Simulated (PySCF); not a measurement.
## CH9N3O: geometry relaxation

The run: geometry relaxation of CH9N3O. Method and program: PBE0-D3(BJ)/def2-SVPD geometry optimisation, gas phase (PySCF 2.14.0).

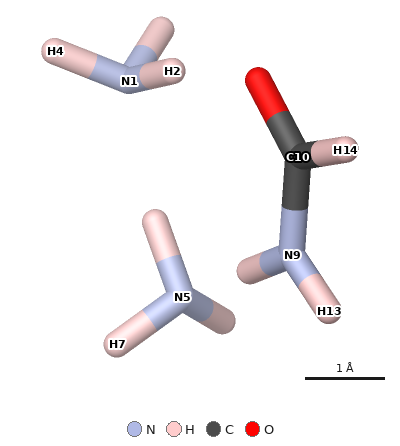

Fig. 1: The input geometry (stick view, seen at a tilt; atoms are numbered from 1 in the order of the input).

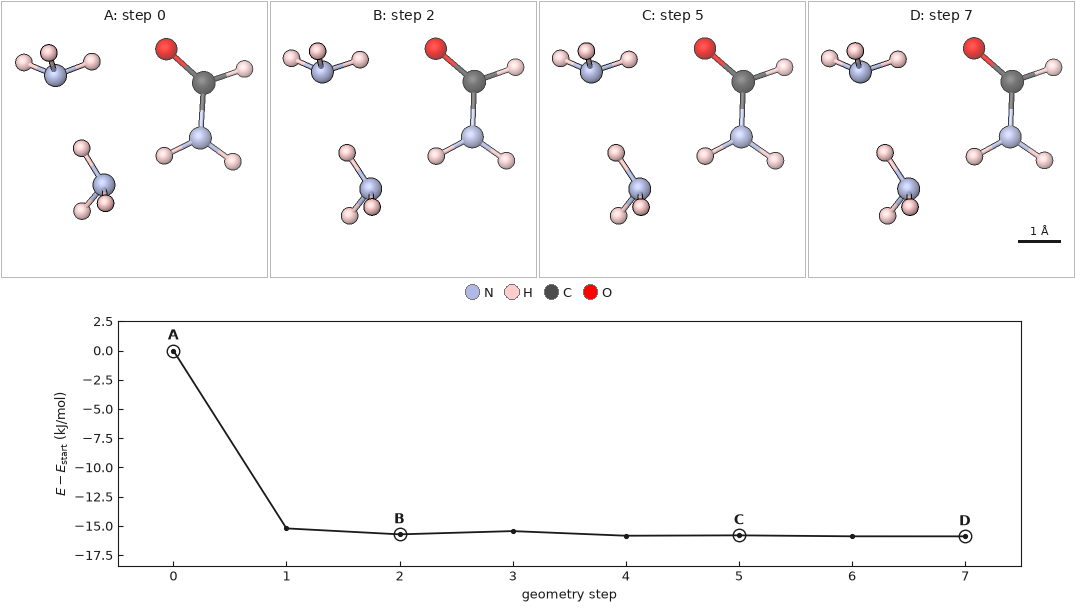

Fig. 2: Frames of the relaxation (ball-and-stick view, seen at a tilt) above the curves, on which the letters mark them (steps are counted from 0).

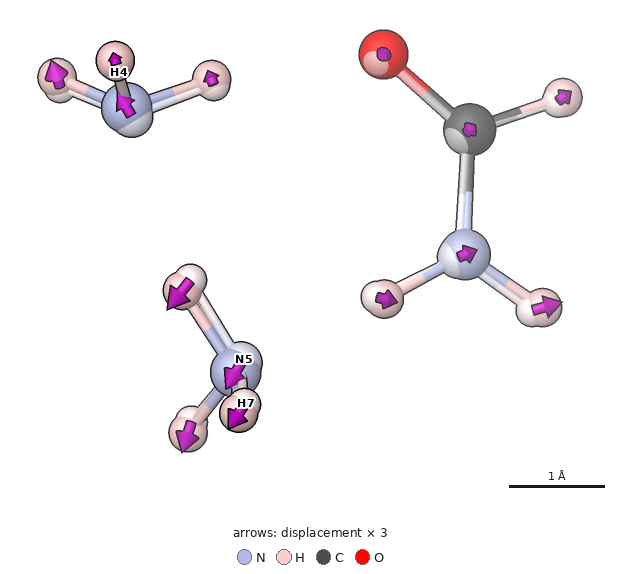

Fig. 3: Start (faint) and end (solid) with the displacements as pink arrows, magnified 3 times (ball-and-stick view, seen at a tilt). The two geometries are laid on each other by the best rigid fit. The largest move after the best rigid fit is that of H8, 0.14 Å. By element the largest moves are H 0.14 Å, N 0.12 Å, C 0.05 Å, O 0.05 Å. Distances before and after: N1–H3 1.058 → 1.016 Å, N1–H4 1.045 → 1.016 Å, N9–H13 0.982 → 1.008 Å, N1–H2 1.004 → 1.026 Å. Over 7 geometry steps the energy falls by 15.9 kJ/mol. The largest force component goes from 2 to 0.0092 eV/Å. (Atoms are counted from 1 in the order of the input.)

The input and output of the run follow.

### Input
```
{"job": {"xc": "PBE0", "basis": "def2-SVPD", "d3": "d3bj", "grid": 2, "kind": "geom", "shake": 0.01}, "charge": 0, "multiplicity": 1, "parts": [{"atoms": "0-3", "charge": 0, "multiplicity": 1}, {"atoms": "4-7", "charge": 0, "multiplicity": 1}, {"atoms": "8-13", "charge": 0, "multiplicity": 1}]}
N     -0.096922     0.912305    -0.291734
H      0.292946     0.302463    -0.986809
H     -1.117447     1.027783    -0.546104
H      0.344808     1.848428    -0.436986
N      0.804515    -0.979250     1.641144
H      0.033562    -1.372161     2.168427
H      1.458087    -0.563384     2.319319
H      0.444402    -0.207964     1.064870
N      1.860382    -2.460884    -0.399615
C      1.729589    -2.070644    -1.671873
O      1.158870    -1.063263    -2.041728
H      1.471495    -1.903119     0.370480
H      2.320687    -3.308095    -0.213875
H      2.183245    -2.754801    -2.406409
```

The first line tells a small driver script what to run in PySCF; the rest is the geometry in Å.

Run as:
```bash
OMP_NUM_THREADS=1 python <driver script> task.json out
```

### The program's output
```
step   0  E = -282.53271122  max force = 0.038957
step   1  E = -282.53850407  max force = 0.012055
step   2  E = -282.53869820  max force = 0.003197
step   3  E = -282.53859212  max force = 0.004850
step   4  E = -282.53874264  max force = 0.001729
step   5  E = -282.53873058  max force = 0.001562
step   6  E = -282.53876196  max force = 0.000224
step   7  E = -282.53876323  max force = 0.000178
optimisation converged
```

### Trajectory as extended XYZ (Å, eV, eV/Å), 8 frames, from step=0 to step=7
```
14
Properties=species:S:1:pos:R:3:forces:R:3 step=0 energy=-7688.10667
N    -0.0969    0.9123   -0.2917   -1.5513   2.0032  -0.0407
H     0.2929    0.3025   -0.9868    0.4487  -0.6555  -0.7605
H    -1.1175    1.0278   -0.5461    1.5579  -0.1161   0.4238
H     0.3448    1.8484   -0.4370   -0.5388  -1.0198   0.1658
N     0.8045   -0.9792    1.6411    0.5958   0.1672   0.8495
H     0.0336   -1.3722    2.1684   -0.0977  -0.0059   0.0808
H     1.4581   -0.5634    2.3193   -0.3737  -0.2811  -0.3136
H     0.4444   -0.2080    1.0649   -0.2542   0.2480  -0.0609
N     1.8604   -2.4609   -0.3996   -0.1784   0.5634  -1.2474
C     1.7296   -2.0706   -1.6719    0.0281  -0.2697   0.4000
O     1.1589   -1.0633   -2.0417   -0.2641   0.5715  -0.2818
H     1.4715   -1.9031    0.3705   -0.2267   0.2295   0.6965
H     2.3207   -3.3081   -0.2139    0.6504  -1.1489   0.3097
H     2.1833   -2.7548   -2.4064    0.2039  -0.2858  -0.2211
14
Properties=species:S:1:pos:R:3:forces:R:3 step=1 energy=-7688.26430
N    -0.1012    0.9967   -0.3664    0.5044  -0.4158   0.0988
H     0.3036    0.3344   -1.0390   -0.0198   0.0071   0.0563
H    -1.0494    1.1596   -0.6468   -0.6199   0.1137  -0.1514
H     0.3948    1.8677   -0.4821    0.1391   0.2882  -0.0076
N     0.7643   -0.9815    1.7418   -0.1601   0.0197  -0.0475
H    -0.0133   -1.3799    2.2632    0.0489  -0.0011  -0.0142
H     1.3986   -0.5781    2.4227    0.0628   0.0300   0.0664
H     0.3833   -0.2039    1.1767    0.0409  -0.0408   0.0112
N     1.8757   -2.5226   -0.4435   -0.0202  -0.0280   0.2021
C     1.7396   -2.1179   -1.7105    0.0484  -0.0367  -0.1015
O     1.1740   -1.1024   -2.0841   -0.0177   0.0200   0.0199
H     1.4868   -1.9918    0.3661    0.0068   0.0197  -0.0941
H     2.3625   -3.3850   -0.2526    0.0072  -0.0022  -0.0618
H     2.2089   -2.8127   -2.4463   -0.0208   0.0263   0.0234
14
Properties=species:S:1:pos:R:3:forces:R:3 step=2 energy=-7688.26958
N    -0.0952    0.9926   -0.3704   -0.0973   0.0488  -0.0338
H     0.3078    0.3295   -1.0415   -0.0160   0.0125   0.0051
H    -1.0630    1.1572   -0.6447    0.1644  -0.0106   0.0370
H     0.4013    1.8734   -0.4810   -0.0553  -0.0426  -0.0032
N     0.7601   -0.9784    1.7460   -0.0135   0.0225  -0.0029
H    -0.0155   -1.3791    2.2665    0.0118  -0.0019  -0.0009
H     1.3983   -0.5767    2.4276   -0.0099  -0.0079  -0.0071
H     0.3839   -0.2028    1.1774    0.0072  -0.0033   0.0078
N     1.8783   -2.5277   -0.4458    0.0001  -0.0156   0.0421
C     1.7437   -2.1214   -1.7134   -0.0363   0.0338   0.0641
O     1.1732   -1.1017   -2.0684    0.0191  -0.0053  -0.1104
H     1.4843   -1.9823    0.3496    0.0335  -0.0569   0.0083
H     2.3639   -3.3900   -0.2520   -0.0003   0.0070  -0.0132
H     2.2087   -2.8103   -2.4555   -0.0077   0.0193   0.0071
14
Properties=species:S:1:pos:R:3:forces:R:3 step=3 energy=-7688.26670
N    -0.0940    0.9925   -0.3697   -0.1472   0.1090  -0.0306
H     0.3074    0.3301   -1.0417   -0.0009   0.0063  -0.0286
H    -1.0635    1.1575   -0.6425    0.2065  -0.0323   0.0483
H     0.3992    1.8760   -0.4814   -0.0556  -0.0844  -0.0036
N     0.7581   -0.9756    1.7460    0.0362  -0.0027   0.0234
H    -0.0160   -1.3785    2.2663   -0.0057   0.0005   0.0057
H     1.3976   -0.5761    2.4283   -0.0229  -0.0100  -0.0161
H     0.3830   -0.1994    1.1783   -0.0021   0.0037  -0.0047
N     1.8777   -2.5298   -0.4430   -0.1097   0.1693   0.0564
C     1.7384   -2.1142   -1.7081    0.1105  -0.1462  -0.2377
O     1.1774   -1.1022   -2.0994   -0.0183  -0.0017   0.2494
H     1.4934   -2.0005    0.3667   -0.0132   0.0195  -0.0065
H     2.3666   -3.3937   -0.2667    0.0017   0.0031  -0.0307
H     2.2074   -2.8093   -2.4405    0.0205  -0.0340  -0.0247
14
Properties=species:S:1:pos:R:3:forces:R:3 step=4 energy=-7688.27079
N    -0.0948    0.9931   -0.3692    0.0268  -0.0117   0.0040
H     0.3061    0.3326   -1.0436    0.0058  -0.0022   0.0004
H    -1.0584    1.1576   -0.6423   -0.0439   0.0017  -0.0043
H     0.3958    1.8749   -0.4828    0.0112   0.0144  -0.0021
N     0.7591   -0.9761    1.7458    0.0034  -0.0071   0.0074
H    -0.0155   -1.3788    2.2661   -0.0010   0.0003   0.0017
H     1.3973   -0.5765    2.4282   -0.0001   0.0008   0.0035
H     0.3835   -0.1997    1.1786    0.0031  -0.0037  -0.0060
N     1.8752   -2.5269   -0.4442    0.0416  -0.0889   0.0155
C     1.7423   -2.1208   -1.7128   -0.0291   0.0708   0.0325
O     1.1771   -1.1029   -2.0814    0.0011  -0.0065  -0.0211
H     1.4903   -1.9975    0.3652   -0.0257   0.0523  -0.0448
H     2.3640   -3.3899   -0.2638    0.0088  -0.0163   0.0037
H     2.2102   -2.8125   -2.4498   -0.0021  -0.0041   0.0096
14
Properties=species:S:1:pos:R:3:forces:R:3 step=5 energy=-7688.27046
N    -0.0947    0.9939   -0.3700    0.0413  -0.0323   0.0053
H     0.3070    0.3335   -1.0441   -0.0021   0.0031   0.0057
H    -1.0587    1.1565   -0.6419   -0.0505   0.0059  -0.0078
H     0.3952    1.8758   -0.4841    0.0107   0.0249  -0.0014
N     0.7607   -0.9787    1.7477   -0.0198   0.0146  -0.0182
H    -0.0152   -1.3796    2.2675    0.0032  -0.0012  -0.0034
H     1.3975   -0.5773    2.4301    0.0072   0.0015   0.0038
H     0.3861   -0.2035    1.1778    0.0016  -0.0011   0.0126
N     1.8768   -2.5306   -0.4449   -0.0512   0.0803  -0.0031
C     1.7432   -2.1204   -1.7119    0.0215  -0.0530  -0.0197
O     1.1763   -1.1021   -2.0765    0.0055   0.0017  -0.0102
H     1.4825   -1.9836    0.3482    0.0417  -0.0717   0.0522
H     2.3636   -3.3929   -0.2538   -0.0101   0.0195  -0.0090
H     2.2094   -2.8112   -2.4511    0.0010   0.0079  -0.0068
14
Properties=species:S:1:pos:R:3:forces:R:3 step=6 energy=-7688.27132
N    -0.0943    0.9938   -0.3701    0.0018  -0.0013  -0.0018
H     0.3074    0.3335   -1.0442   -0.0007   0.0014  -0.0007
H    -1.0597    1.1562   -0.6415    0.0020  -0.0020   0.0035
H     0.3954    1.8765   -0.4841   -0.0027   0.0020  -0.0015
N     0.7601   -0.9779    1.7473   -0.0038   0.0037  -0.0024
H    -0.0154   -1.3794    2.2671    0.0003  -0.0003  -0.0006
H     1.3974   -0.5772    2.4299    0.0006  -0.0006   0.0002
H     0.3855   -0.2023    1.1782    0.0004   0.0015   0.0031
N     1.8753   -2.5286   -0.4445   -0.0109   0.0115  -0.0018
C     1.7428   -2.1199   -1.7123   -0.0017  -0.0089  -0.0042
O     1.1772   -1.1025   -2.0810    0.0042   0.0003   0.0011
H     1.4858   -1.9904    0.3568    0.0079  -0.0100   0.0078
H     2.3630   -3.3914   -0.2590    0.0003   0.0007  -0.0021
H     2.2100   -2.8121   -2.4496    0.0023   0.0021  -0.0006
14
Properties=species:S:1:pos:R:3:forces:R:3 step=7 energy=-7688.27135
N    -0.0936    0.9938   -0.3703    0.0015   0.0018  -0.0009
H     0.3080    0.3341   -1.0451    0.0009  -0.0001   0.0005
H    -1.0596    1.1547   -0.6403   -0.0018  -0.0020   0.0025
H     0.3944    1.8774   -0.4849   -0.0012   0.0017  -0.0015
N     0.7595   -0.9771    1.7474    0.0009  -0.0004   0.0002
H    -0.0160   -1.3789    2.2668   -0.0003   0.0001   0.0000
H     1.3972   -0.5773    2.4303   -0.0003  -0.0006   0.0007
H     0.3853   -0.2008    1.1790    0.0009   0.0005  -0.0013
N     1.8748   -2.5296   -0.4447   -0.0059  -0.0015   0.0035
C     1.7423   -2.1203   -1.7123    0.0092   0.0067  -0.0006
O     1.1781   -1.1019   -2.0807   -0.0013  -0.0033   0.0002
H     1.4872   -1.9927    0.3584    0.0001  -0.0001  -0.0015
H     2.3629   -3.3925   -0.2608   -0.0001  -0.0009  -0.0011
H     2.2105   -2.8116   -2.4497   -0.0026  -0.0019  -0.0008
```

### Results in brief

```json
{"quantity": "outcome", "value": "converged"}
{"quantity": "total energy", "value": "−282.538763 hartree"}
{"quantity": "dipole moment", "value": "2.50 D"}
{"quantity": "point group", "value": "C1"}
{"quantity": "hardware", "value": "1 CPU thread, shared host"}
{"quantity": "wall time", "value": "50 s"}
{"quantity": "peak memory", "value": "0.66 GiB"}
```

Hardware used: one thread of AMD EPYC 9R45. The machine was shared with other jobs.
